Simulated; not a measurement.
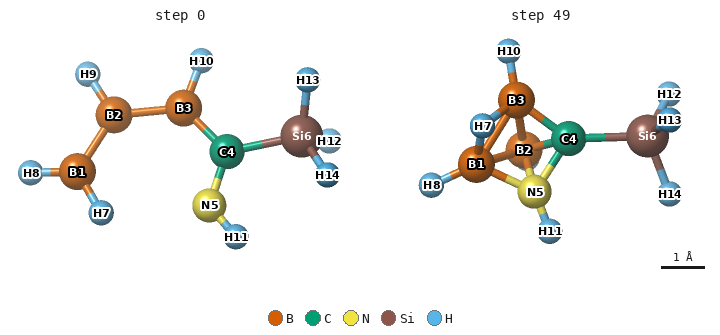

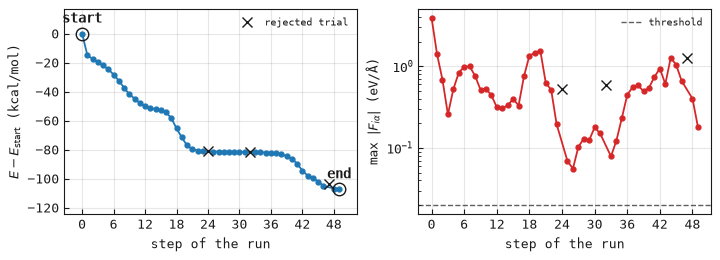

First and last geometry of a relaxation of CH$_{8}$B$_{3}$NSi, with the history of the run. Style: ball-and-stick. Shown at a tilt.

The run was meant to prepare an end point of a later path (hydrogen shift) calculation, from a guessed geometry; whether the relaxed structure still is that end point isn't judged here.

Computed with an electronic-structure code, RKS PBE0/6-31G. (no spin polarisation; force threshold 0.02 eV/Å; at most 50 steps)

Question: Read the history and describe the run.

Answer: The relaxation stopped without meeting its thresholds, so the last structure isn't shown to be converged. It used up its limit of 50 steps. After 46 accepted moves (49 points after the start) the energy has fallen by 107.4 kcal/mol. The largest force component goes from 3.9 to 0.18 eV/Å. The line search rejected the trial steps at points 24, 32, 47 of the run, counted from 0. H9 moves most after the best rigid fit: 3.04 Å. By element the largest moves are H 3.04 Å, B 1.56 Å, N 0.90 Å, C 0.53 Å, Si 0.36 Å. Some distances before and after: B3–H7 3.220 → 1.380 Å, B1–N5 3.265 → 1.526 Å, B2–N5 3.228 → 1.609 Å, B1–C4 3.599 → 2.277 Å. New bonds form: B1–N5 (3.27 → 1.53 Å), B2–N5 (3.23 → 1.61 Å), B3–H7 (3.22 → 1.38 Å). Bond angles that change, for instance: B2–B3–C4 129.4° → 59.3°, B1–B2–B3 125.1° → 61.7°, B3–B2–H9 117.9° → 147.4°. Among other motions, groups turn about C4–Si6 by about 40°. Cost: 7.9 min on 1 thread of Arm Neoverse N1, on a shared host, peak memory 0.19 GiB.
